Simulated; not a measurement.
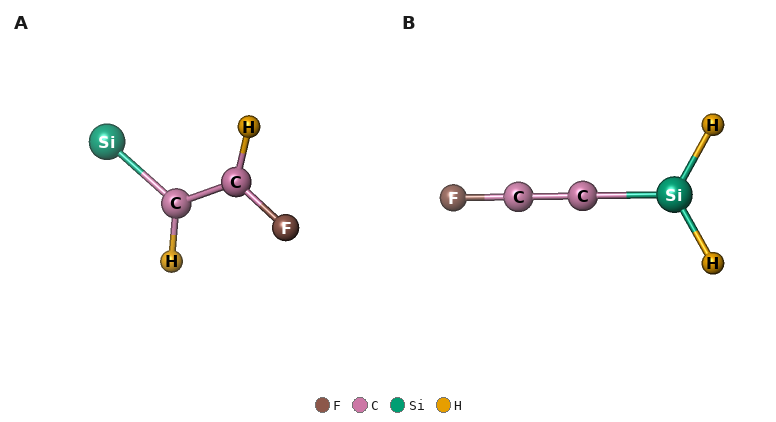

2 stationary structures of one formula. State: charge +1, singlet. Geometries: PBE0-D4/def2-TZVP. Electronic energies: RHF-CCSD(T) (frozen core)/def2-TZVPP, without zero-point energy. No frequency run is at hand to confirm each as a minimum.

**Which is lowest in energy, and by how much?**

A is lowest (Cs); B lies 27.5 kcal/mol above it.

Give E(B) − E(A) in kcal/mol at these levels too: ωB97M-V/def2-TZVPP; PBE0-D4/def2-TZVPP; RHF-CCSD(T) (frozen core)/def2-TZVPP; PBE0-D4/def2-TZVP; r2SCAN-D4/def2-TZVPP; B3LYP-D4/def2-TZVPP; PBE-D4/def2-TZVPP.

```tsv
level	E(B) − E(A) (kcal/mol)
ωB97M-V/def2-TZVPP	+31.2
PBE0-D4/def2-TZVPP	+28.7
RHF-CCSD(T) (frozen core)/def2-TZVPP	+27.5
PBE0-D4/def2-TZVP	+28.4
r2SCAN-D4/def2-TZVPP	+24.5
B3LYP-D4/def2-TZVPP	+28.2
PBE-D4/def2-TZVPP	+27.7
```

Timing: 14 timed runs behind this (inputs of 6 atoms) needed 1.3 to 21 s of wall time each (median 2.7 s), on 2 threads of Arm Neoverse V2. The hosts were shared, and the program was a development build.
